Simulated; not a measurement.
# NaH/CaO: short-period superlattices, part 4 of 4

How do the layer thicknesses change the gap of NaH/CaO? The crystals are NaH rock salt(001) and CaO rock salt(001), on a common net of side 3.422 Å (+0.0 % and +0.2 % against typed lattice constants near PBE's). Layer spacings come from each crystal relaxed along the normal on that net, and the joins take the mean spacing. The stacks are then relaxed. The first steps treat the bulk crystals alone. LDA has lattice constants of its own, so the true strain differs.

LDA DFT, plane waves, PAW files (the session's first sound run).

So far, gap on path (eV): step 3 (band edges, strain -0.0001, crystal NaH rock salt(001)) 3.44; step 5 (band edges, strain 0.002, crystal CaO rock salt(001)) 3.31; step 7 (band edges of the superlattice, atomic layers of each crystal 2×4, k-mesh 8×8×2) 3.43.

### Step 10. Band edges of the superlattice, atomic layers of each crystal 2×2, k-mesh 8×8×4

Another period, with its own band edges.

Input file input.yaml:

```yaml
crystal:
  lattice:
    - [3.422, 0.0, 0.0]
    - [0.0, 3.422, 0.0]
    - [0.0, 0.0, 9.2677339548]
  atoms:
    - { symbol: H, position: [0.0, 0.0, 0.0029478306] }
    - { symbol: Na, position: [0.5, 0.5, -0.001078405] }
    - { symbol: H, position: [0.5, 0.5, 0.2462997397] }
    - { symbol: Na, position: [0.0, 0.0, 0.2503259753] }
    - { symbol: O, position: [0.0, 0.0, 0.5024086799] }
    - { symbol: Ca, position: [0.5, 0.5, 0.501719339] }
    - { symbol: O, position: [0.5, 0.5, 0.7468388904] }
    - { symbol: Ca, position: [0.0, 0.0, 0.7475282313] }
kpoints:
  mp_grid: { grid: [8, 8, 4] }
  band_path: { path: [VBM, CBM], npoints: 24 }
scf:
  occupations: { method: fixed }
  max_iter: 120
hamiltonian:
  xc: lda
output:
  eigenvalues: true
  write_potential: true
  write_density: true
  volumetric_format: npy
```

Launch:

```console
> dft run input.yaml --threads 4 --pin off --max-ram 10240MiB --backend cpu --events-out ev --progress --plain --runs-dir out
```

Numbers of over 12 decimals in the logs are rounded to 6 here.

The log of the run:

```text
[...]
Crystal: 8 atoms, lattice volume = 108.526 Å³
Basis set: ecut = 420 eV, 2147 PW (Γ)
Bands: 34, of which v1, the nominal top of the filled ones, is band 26 counted from 1 (25 counted from 0)
Symmetry: 16 space group operations
[...]
k-points: 45 of 256
[...]
SCF iter   1: F=—  HF=-7628.324723 eV  |F-HF|=—  |Δ(HF+E_count)|=         —  Δρ=1.44e-2  dr2=2.04e-1  ethr=1.77e-3  ⟨swp⟩=4.4  Hψ=6169  notcnv=0  defer=220
[...]
SCF iter   7: F=-7628.255458 eV  HF=-7628.255458 eV  |F-HF|=1.40e-8  |Δ(HF+E_count)|=   8.43e-8  Δρ=4.22e-6  dr2=1.87e-8  ethr=1.92e-10  ⟨swp⟩=10.5  Hψ=7198  notcnv=0
SCF 1 converged in 7 iterations: F = -7628.255458 eV  dr2 = 1.87e-8
[...]
SCF converged after 7 iterations
Free energy (F): -7628.255458 eV
[...]
Internal energy: -7628.255458 eV  (E = F + TS)
E sigma→0 (E₀):  -7628.255458 eV
Fermi energy:    4.240109 eV
[...]
--- Band table (eV; the first three rows and the last of 45) ---
  k-point 0: bands = [... 22 lower, 3.8229, 4.0556, 4.0556, 4.2401, 8.0058, 8.8670, 9.5039, 10.5079, ... 4 higher]
  k-point 1: bands = [... 22 lower, 3.8232, 3.9907, 4.0559, 4.0559, 8.0076, 9.1554, 9.4981, 10.3349, ... 4 higher]
  k-point 2: bands = [... 22 lower, 3.8230, 3.8230, 4.0558, 4.0558, 8.0094, 9.4923, 9.6151, 9.9995, ... 4 higher]
  k-point 44: bands = [... 22 lower, 3.4798, 3.4798, 4.1520, 4.1520, 8.2471, 8.2471, 8.9508, 8.9508, ... 4 higher]
```

Wall time 6.2 s (4 threads of Arm Neoverse V1, shared host); peak memory 0.44 GiB; 23 s of CPU time.

Numbers from this step:

| Property | Result |
| --- | --- |
| gap on the k-mesh | 3.733 eV |
| gap on path | 3.733 eV, by band count; negative where bands overlap |
| edge places on path | 0, 1.298 1/A along the path |

The electronic bands at the labelled points (eV, zero at the Fermi level (highest filled level under fixed occupations); v1 is the highest filled band, c1 the lowest empty one):

```
point     v4     v3     v2     v1    c1    c2    c3    c4
  VBM  -0.42  -0.18  -0.18   0.00  3.77  4.63  5.26  6.27
  CBM  -0.76  -0.76  -0.18  -0.18  3.73  3.73  5.87  5.87
```

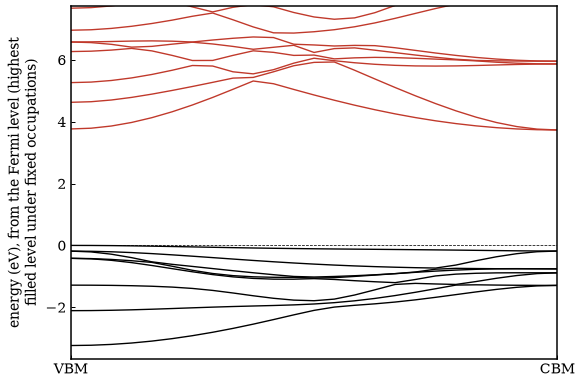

Electronic bands along the path; lines of filled and empty bands in two colours.

The searched edges give 3.73 eV, as on the mesh.

Between step 7 and this run (8 atoms and atomic layers of each crystal 2×2) the value for the gap on path moves from 3.43 eV to 3.73 eV.

### Step 11. Minibands and complex bands along the stacking, atomic layers of each crystal 2×2, k-mesh 8×8×4

This step: LDA DFT, plane waves, PAW files; complex bands by layer matching along the plane's normal.

The whole cell is now the period, so open channels are minibands and Im kz is the decay through the stack.

Changes to input.yaml since step 10:

```diff
@@ -16,3 +16,2 @@
   mp_grid: { grid: [8, 8, 4] }
-  band_path: { path: [VBM, CBM], npoints: 24 }
 scf:
@@ -24,4 +23,6 @@
   eigenvalues: true
-  write_potential: true
-  write_density: true
-  volumetric_format: npy
+  transmission:
+    leads: [[0, 0]]
+    kpoints: [[0.0, 0.0], [-0.5, -0.5]]
+    e_range: [-1.5, 5.23]
+    de: 0.1
```

The log of the run:

```text
[...]
Crystal: 8 atoms, lattice volume = 108.526 Å³
Basis set: ecut = 420 eV, 2147 PW (Γ)
Bands: 34, of which v1, the nominal top of the filled ones, is band 26 counted from 1 (25 counted from 0)
Symmetry: 16 space group operations
[...]
k-points: 45 of 256
[...]
SCF iter   1: F=—  HF=-7628.324723 eV  |F-HF|=—  |Δ(HF+E_count)|=         —  Δρ=1.44e-2  dr2=2.04e-1  ethr=1.77e-3  ⟨swp⟩=4.4  Hψ=6169  notcnv=0  defer=220
[...]
SCF iter   7: F=-7628.255458 eV  HF=-7628.255458 eV  |F-HF|=1.40e-8  |Δ(HF+E_count)|=   8.43e-8  Δρ=4.22e-6  dr2=1.87e-8  ethr=1.92e-10  ⟨swp⟩=10.5  Hψ=7198  notcnv=0
SCF 1 converged in 7 iterations: F = -7628.255458 eV  dr2 = 1.87e-8
[...]
transmission: 13 of 26 steps passed
transmission: 26 of 26 steps passed
SCF converged after 7 iterations
Free energy (F): -7628.255458 eV
[...]
Internal energy: -7628.255458 eV  (E = F + TS)
E sigma→0 (E₀):  -7628.255458 eV
Fermi energy:    4.240109 eV
[...]
--- Band table (eV; the first three rows and the last of 45) ---
  k-point 0: bands = [... 22 lower, 3.8229, 4.0556, 4.0556, 4.2401, 8.0058, 8.8670, 9.5039, 10.5079, ... 4 higher]
  k-point 1: bands = [... 22 lower, 3.8232, 3.9907, 4.0559, 4.0559, 8.0076, 9.1554, 9.4981, 10.3349, ... 4 higher]
  k-point 2: bands = [... 22 lower, 3.8230, 3.8230, 4.0558, 4.0558, 8.0094, 9.4923, 9.6151, 9.9995, ... 4 higher]
  k-point 44: bands = [... 22 lower, 3.4798, 3.4798, 4.1520, 4.1520, 8.2471, 8.2471, 8.9508, 8.9508, ... 4 higher]
--- Transmission ---
  basis      : 101 plane waves across, 13 finite elements along
  points     : 2, as listed
[...]
channels       : 0.000000e0 a spin
[...]
slowest decay  : 0.3099 /Å at (0.0000, 0.0000)
```

Elapsed: 6.8 s, on 4 threads; peak memory 0.51 GiB; 22 s of CPU time.

This step gave:

```
decay constant at the filling level, zone centre          : 0.3099 Å⁻¹
decay constant at the filling level, slowest listed point : 0.3099 Å⁻¹
```

Lower lead, k parallel (0, 0); values up to 1.5 1/Å, a degenerate pair printed once or twice; energies at which all values exceed this have no row. The Im kz of the slowest decaying states by energy, zero at the highest filled level on the SCF mesh:

```
energy (eV)  decay 1 (Å⁻¹)  decay 2 (Å⁻¹)  decay 3 (Å⁻¹)  decay 4 (Å⁻¹)
      -1.00          0.681           1.37           1.42              -
       0.00         0.0104          0.778           1.23           1.31
       1.00          0.267          0.799           1.19           1.34
       2.00          0.311          0.796           1.04           1.22
       3.00          0.296          0.779          0.833           1.10
       4.00          0.214          0.562          0.750          0.980
       5.00          0.486          0.713          0.833           1.09
```

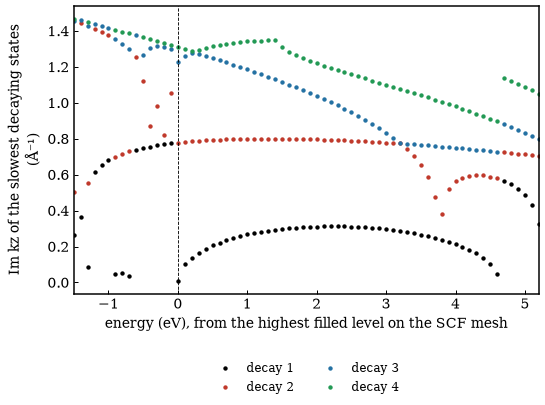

Im kz of the slowest decaying states against energy.

Lower lead, k parallel (-0.5, -0.5); values up to 1.5 1/Å, a degenerate pair printed once or twice; energies at which all values exceed this have no row. Im kz of the slowest decaying states against energy, zero at the highest filled level on the SCF mesh:

```
energy (eV)  decay 1 (Å⁻¹)  decay 2 (Å⁻¹)  decay 3 (Å⁻¹)
    -1.5000          0.453          0.940              -
    -1.3000          0.383          0.421              -
    -1.0000          0.160          0.160          0.665
    -0.8000          0.185          0.185          0.474
    -0.5000          0.243          0.662              -
    -0.3000          0.189          0.706              -
     0.0000          0.197          0.729              -
     0.2000          0.311          0.731              -
     0.5000          0.394          0.723              -
     0.7000          0.429          0.713              -
     1.0000          0.467          0.692              -
     1.2000          0.486          0.675              -
     1.5000          0.508          0.644              -
     1.7000          0.520          0.621              -
     2.0000          0.533          0.582              -
     2.2000          0.539          0.552              -
     2.5000          0.502          0.546              -
     2.7000          0.464          0.549              -
     3.0000          0.397          0.551              -
     3.2000          0.343          0.551              -
     3.5000          0.233          0.549              -
     3.7000         0.0900          0.547              -
     4.0000          0.541              -              -
     4.2000          0.105          0.537              -
     4.5000         0.0956          0.528          0.528
     4.7000         0.0237          0.521              -
     5.0000          0.508              -              -
```

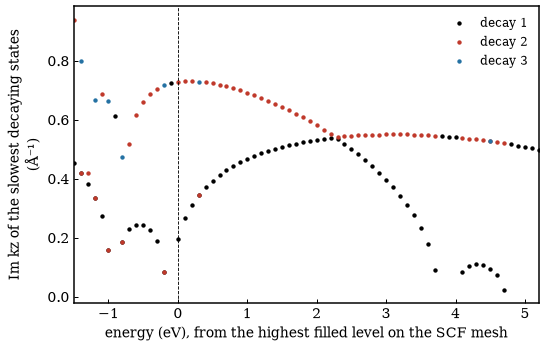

Im kz of the slowest decaying states, plotted against energy.

At the listed wavevectors the last open channel is at -0.10 eV and the next at +3.80 eV on the grid. At +1.90 eV, the grid energy nearest the filling level (the middle of the gap on the SCF mesh), the slowest state at the listed wavevectors decays with κ = 0.310 Å⁻¹, its amplitude falling by e over 3.2 Å.

### Step 12. Relaxation, stack NaH 4 / CaO 2, atomic layers of each crystal 4×2

This step: LDA DFT, plane waves, PAW files.

System of this step: NaH (4) / CaO (2). The cell holds 12 atoms: 4 H, 4 Na, 2 O and 2 Ca. Its edges and angles: a = 3.422 Å, b = 3.422 Å, c = 13.888 Å, α = 90.0°, β = 90.0°, γ = 90.0°. Regions: 0: NaH, 8 atoms (4 H and 4 Na); 1: CaO, 4 atoms (2 O and 2 Ca). The structure's axis is c.

The stack is relaxed at a fixed cell, since the spacings at the joins were only estimated. The total length stays as laid.

Input file input.yaml:

```yaml
crystal:
  lattice:
    - [3.422, 0.0, 0.0]
    - [0.0, 3.422, 0.0]
    - [0.0, 0.0, 13.8876542949]
  atoms:
    - { symbol: H, position: [0.0, 0.0, 0.0] }
    - { symbol: Na, position: [0.5, 0.5, 0.0] }
    - { symbol: H, position: [0.5, 0.5, 0.1663319176] }
    - { symbol: Na, position: [0.0, 0.0, 0.1663319176] }
    - { symbol: H, position: [0.0, 0.0, 0.3326638352] }
    - { symbol: Na, position: [0.5, 0.5, 0.3326638352] }
    - { symbol: H, position: [0.5, 0.5, 0.4989957528] }
    - { symbol: Na, position: [0.0, 0.0, 0.4989957528] }
    - { symbol: O, position: [0.0, 0.0, 0.665829794] }
    - { symbol: Ca, position: [0.5, 0.5, 0.665829794] }
    - { symbol: O, position: [0.5, 0.5, 0.8331659588] }
    - { symbol: Ca, position: [0.0, 0.0, 0.8331659588] }
kpoints:
  mp_grid: { grid: [8, 8, 2] }
scf:
  occupations: { method: fixed }
  max_iter: 120
hamiltonian:
  xc: lda
output:
  eigenvalues: false
  forces: true
relax:
  f_tol: 0.02
  max_steps: 40
```

The log of the run:

```text
[...]
Crystal: 12 atoms, lattice volume = 162.626 Å³
Basis set: ecut = 420 eV, 3195 PW (Γ)
Bands: 48, of which v1, the nominal top of the filled ones, is band 36 counted from 1 (35 counted from 0)
Symmetry: 16 space group operations
[...]
k-points: 30 of 128
[...]
- { symbol: H, position: [0.5, 0.5, 0.166145] }
    - { symbol: Na, position: [0, 0, 0.166897] }
    - { symbol: H, position: [0, 0, 0.332851] }
    - { symbol: Na, position: [0.5, 0.5, 0.332099] }
    - { symbol: H, position: [0.5, 0.5, 0.497038] }
    - { symbol: Na, position: [0, 0, 0.499296] }
    - { symbol: O, position: [0, 0, 0.667904] }
    - { symbol: Ca, position: [0.5, 0.5, 0.667523] }
    - { symbol: O, position: [0.5, 0.5, 0.831092] }
    - { symbol: Ca, position: [0, 0, 0.831473] }
[...]
[key lines of the parts left out:]
SCF converged after 6 iterations
Free energy (F): -10593.610944 eV
Fermi energy:    3.125573 eV
```

Wall time 9.8 s (4 threads); peak memory 0.55 GiB; 37 s of CPU time.

Step by step:

```
step  energy less that of the first step (eV)  largest force component (eV/Å)
   1                                   0.0000                          0.2667
   2                                   0.0171                          0.2862
   3                                  -0.0144                          0.0805
   4                                  -0.0118                          0.1551
   5                                  -0.0154                          0.0116
```

Relaxation steps 2, 4 were tried and not accepted.

Forces are held to the 16 operations that the run works with; a distortion that breaks them can't arise in this run.

The atoms that moved most (Å):

```
atom     dx     dy      dz  length
 O11  0.000  0.000  -0.029   0.029
  O9  0.000  0.000   0.029   0.029
  H7  0.000  0.000  -0.027   0.027
  H1  0.000  0.000   0.027   0.027
Ca12  0.000  0.000  -0.024   0.024
Ca10  0.000  0.000   0.024   0.024
 Na4  0.000  0.000   0.008   0.008
 Na6  0.000  0.000  -0.008   0.008
```

The largest force component on a free atom ends at 0.012 eV/Å.

### Step 13. Band edges of the superlattice, atomic layers of each crystal 4×2, k-mesh 8×8×2

Another period, with its own band edges.

Input file input.yaml:

```yaml
crystal:
  lattice:
    - [3.422, 0.0, 0.0]
    - [0.0, 3.422, 0.0]
    - [0.0, 0.0, 13.8876542949]
  atoms:
    - { symbol: H, position: [0.0, 0.0, 0.0019577317] }
    - { symbol: Na, position: [0.5, 0.5, -0.0002998931] }
    - { symbol: H, position: [0.5, 0.5, 0.1661445855] }
    - { symbol: Na, position: [0.0, 0.0, 0.1668970618] }
    - { symbol: H, position: [0.0, 0.0, 0.3328511673] }
    - { symbol: Na, position: [0.5, 0.5, 0.332098691] }
    - { symbol: H, position: [0.5, 0.5, 0.4970380211] }
    - { symbol: Na, position: [0.0, 0.0, 0.4992956459] }
    - { symbol: O, position: [0.0, 0.0, 0.6679039375] }
    - { symbol: Ca, position: [0.5, 0.5, 0.6675228044] }
    - { symbol: O, position: [0.5, 0.5, 0.8310918153] }
    - { symbol: Ca, position: [0.0, 0.0, 0.8314729484] }
kpoints:
  mp_grid: { grid: [8, 8, 2] }
  band_path: { path: [VBM, CBM], npoints: 24 }
scf:
  occupations: { method: fixed }
  max_iter: 120
hamiltonian:
  xc: lda
output:
  eigenvalues: true
  write_potential: true
  write_density: true
  volumetric_format: npy
```

The log of the run:

```text
[...]
Crystal: 12 atoms, lattice volume = 162.626 Å³
Basis set: ecut = 420 eV, 3195 PW (Γ)
Bands: 48, of which v1, the nominal top of the filled ones, is band 36 counted from 1 (35 counted from 0)
Symmetry: 16 space group operations
[...]
k-points: 30 of 128
[...]
--- Band table (eV; the first three rows and the last of 30) ---
  k-point 0: bands = [... 32 lower, 2.6987, 2.9305, 2.9305, 3.1256, 6.8813, 7.8079, 8.3750, 8.9651, ... 8 higher]
  k-point 1: bands = [... 32 lower, 2.6989, 2.7739, 2.9305, 2.9305, 6.8813, 8.1831, 8.3749, 8.4118, ... 8 higher]
  k-point 2: bands = [... 32 lower, 2.5686, 2.6333, 2.7668, 3.1124, 7.2837, 8.0746, 8.6397, 9.1637, ... 8 higher]
  k-point 29: bands = [... 32 lower, 2.9510, 2.9510, 3.0591, 3.0591, 6.9710, 6.9710, 7.5779, 7.5779, ... 8 higher]
[key lines of the parts left out:]
SCF converged after 7 iterations
Free energy (F): -10593.610944 eV
Fermi energy:    3.125557 eV
```

The job ended after 13 s (4 threads; peak memory 0.53 GiB).

The electronic bands at the labelled points (eV, zero at the Fermi level (highest filled level under fixed occupations); v1 is the highest filled band, c1 the lowest empty one):

```
point     v4     v3     v2    v1    c1    c2    c3    c4
  VBM  -0.43  -0.20  -0.20  0.00  3.76  4.68  5.25  5.84
  CBM  -0.43  -0.20  -0.20  0.00  3.76  4.68  5.25  5.84
```

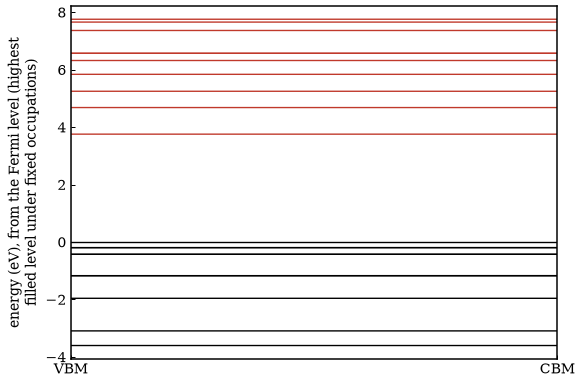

Electronic bands along the path; lines of filled and empty bands in two colours.

The searched edges give 3.76 eV, as on the mesh.

For the gap on path, step 7 gave 3.43 eV; this run, with NaH (4) / CaO (2) and atomic layers of each crystal 4×2, gives 3.76 eV.

### Step 14. Minibands and complex bands along the stacking, atomic layers of each crystal 4×2

This step: LDA DFT, plane waves, PAW files; complex bands by layer matching along the plane's normal.

The whole cell is now the period, so open channels are minibands and Im kz is the decay through the stack.

Changes to input.yaml since step 13:

```diff
@@ -20,3 +20,2 @@
   mp_grid: { grid: [8, 8, 2] }
-  band_path: { path: [VBM, CBM], npoints: 24 }
 scf:
@@ -28,4 +27,6 @@
   eigenvalues: true
-  write_potential: true
-  write_density: true
-  volumetric_format: npy
+  transmission:
+    leads: [[0, 0]]
+    kpoints: [[0.0, 0.0], [0.5, 0.0]]
+    e_range: [-1.5, 5.26]
+    de: 0.1
```

The log of the run:

```text
[...]
Crystal: 12 atoms, lattice volume = 162.626 Å³
Basis set: ecut = 420 eV, 3195 PW (Γ)
Bands: 48, of which v1, the nominal top of the filled ones, is band 36 counted from 1 (35 counted from 0)
Symmetry: 16 space group operations
[...]
k-points: 30 of 128
[...]
k-point 2: bands = [... 32 lower, 2.5686, 2.6333, 2.7668, 3.1124, 7.2837, 8.0746, 8.6397, 9.1637, ... 8 higher]
  k-point 29: bands = [... 32 lower, 2.9510, 2.9510, 3.0591, 3.0591, 6.9710, 6.9710, 7.5779, 7.5779, ... 8 higher]
--- Transmission ---
  basis      : 101 plane waves across, 19 finite elements along
  points     : 2, as listed
[...]
channels       : 0.000000e0 a spin
[...]
slowest decay  : 0.3186 /Å at (0.0000, 0.0000)
[key lines of the parts left out:]
SCF converged after 7 iterations
Free energy (F): -10593.610944 eV
Fermi energy:    3.125557 eV
```

Wall time 9.1 s (4 threads); peak memory 0.55 GiB; 30 s of CPU time.

Lower lead, k parallel (0, 0); values up to 1.298 1/Å, a degenerate pair printed once or twice; energies at which all values exceed this have no row. Im kz of the slowest decaying states against energy, zero at the highest filled level on the SCF mesh:

```
energy (eV)  decay 1 (Å⁻¹)  decay 2 (Å⁻¹)  decay 3 (Å⁻¹)  decay 4 (Å⁻¹)
     -1.500          0.183          0.754              -              -
     -1.000          0.870              -              -              -
     -0.500         0.0187          0.904              -              -
      0.000         0.0109          0.914              -              -
      0.500          0.209          0.913              -              -
      1.000          0.272          0.906           1.29              -
      1.500          0.305          0.896           1.23              -
      2.000          0.320          0.883           1.16              -
      2.500          0.321          0.867           1.09              -
      3.000          0.308          0.848          0.993              -
      3.500          0.279          0.828          0.854           1.26
      4.000          0.228          0.782          0.806           1.18
      4.500          0.127          0.779          0.782           1.11
      5.000          0.688          0.758           1.03           1.28
```

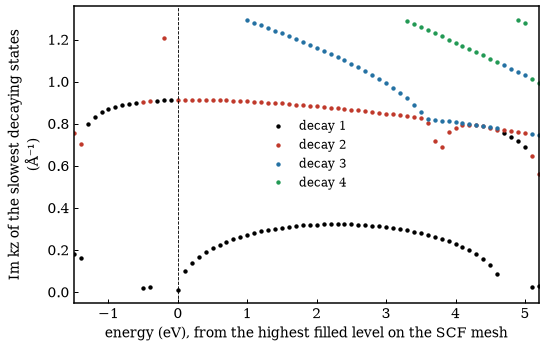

Im kz of the slowest decaying states against energy.

At the listed wavevectors the last open channel is at -0.10 eV and the next at +3.90 eV on the grid. At +1.90 eV, the grid energy nearest the filling level (the middle of the gap on the SCF mesh), the slowest state at the listed wavevectors decays with κ = 0.319 Å⁻¹, its amplitude falling by e over 3.1 Å.

### Step 15. Results

```json
{
  "gap, 2+4 layers": "3.43 eV",
  "gap, 2+2 layers": "3.73 eV",
  "gap, 4+2 layers": "3.76 eV",
  "least decay at +1.74 eV, listed points, 2+4 layers": "0.303 Å⁻¹",
  "least decay at +1.90 eV, listed points, 2+2 layers": "0.310 Å⁻¹",
  "least decay at +1.90 eV, listed points, 4+2 layers": "0.319 Å⁻¹"
}
```

In words: The gap is smallest for 2+4 layers and largest for 4+2, a spread of 0.33 eV (3.43 to 3.76 eV). Both layers differ between these two. Thickening the second crystal alone, from 2 to 4 planes, takes the gap from 3.73 to 3.43 eV. A semilocal functional narrows gaps.

[Logs are printed without paths, hosts, clocks, repeated set-up lines and the standing remarks that a program may print on its own settings, such as how far it seeks lower states.]

[Hosts, paths, dates, database ids (printed as entryN), source tags and the programs' standing remarks are cut or masked in the printed files.]
